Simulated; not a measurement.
# How the atoms of BH₃ vibrate

BH₃ (space group Pm3̄m, No. 221), with a = 2.789 Å. Drawn are three of the zone-centre modes. The arrows give direction and relative size of each atom's displacement. Modes computed with LDA by linear response.

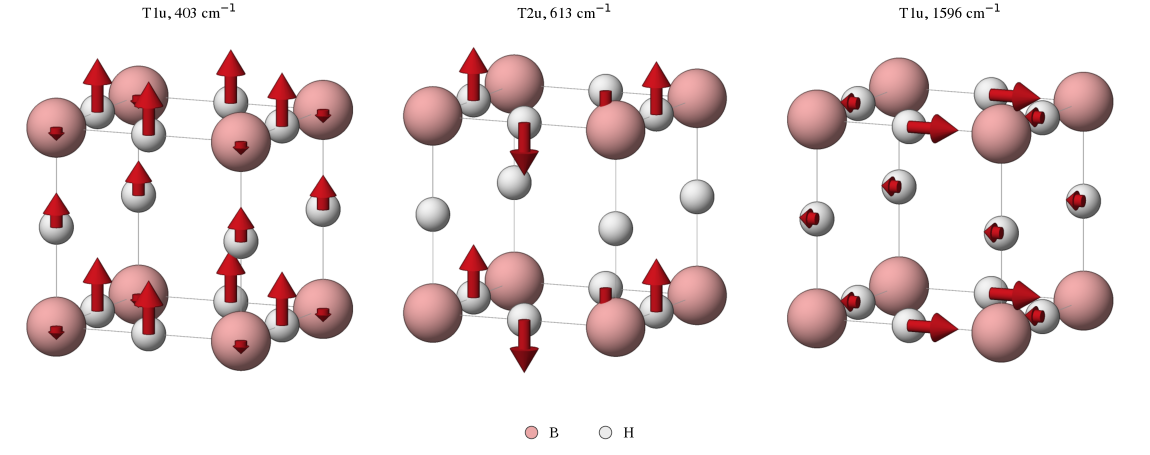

- The T1u mode at 403 cm⁻¹ is threefold, so the motion can also point elsewhere; in it H has 79 % of the kinetic energy.
- The T2u mode at 613 cm⁻¹ is threefold, so the motion can also point elsewhere; in it the B atom stays at rest and the H atoms move.
- The T1u mode at 1596 cm⁻¹ is threefold, so the motion can also point elsewhere; in it H has 99 % of the kinetic energy.

This is a hypothetical crystal: its structure was drawn up for calculations, not measured.

Cost of the run (DFPT phonons, LDA, BH3, 4 atoms, k-mesh 12×12×12, cutoff 1034 eV): 10 s of wall time on 4 threads of Intel Xeon at 2.70GHz, shared host.
